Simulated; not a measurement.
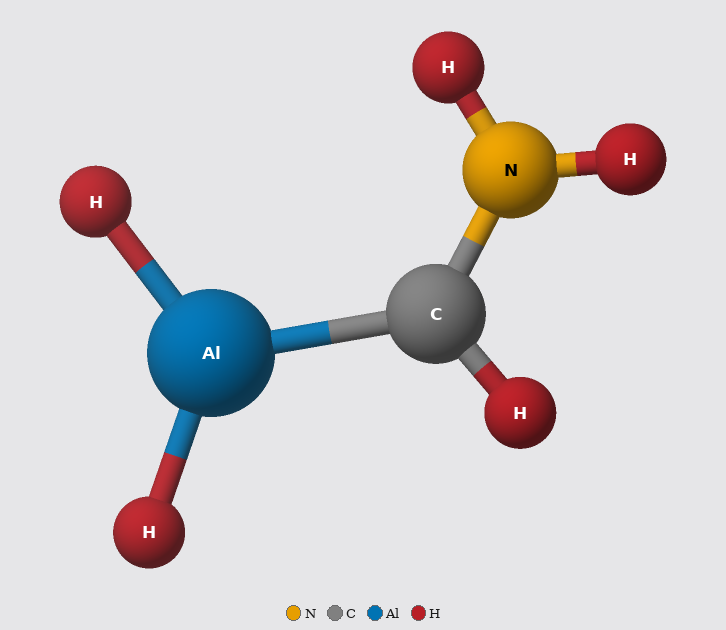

Charge 0, doublet. Computed geometry: PBE0-D4/def2-TZVP optimisation. No frequency run is at hand to confirm it as a minimum. Level of theory: UKS r2SCAN-D4/def2-TZVPP.

What does the calculation give?

The species is CH₅AlN.
- ⟨S²⟩ of the determinant: 0.755
- dispersion correction: −2.6 kJ/mol

A run of the r2SCAN-D4/def2-TZVPP calculation behind this (8 atoms in its input) took 2.7 s of wall time on 2 threads of Intel Xeon 6975P-C. The host was shared with other jobs. The program was a development build.
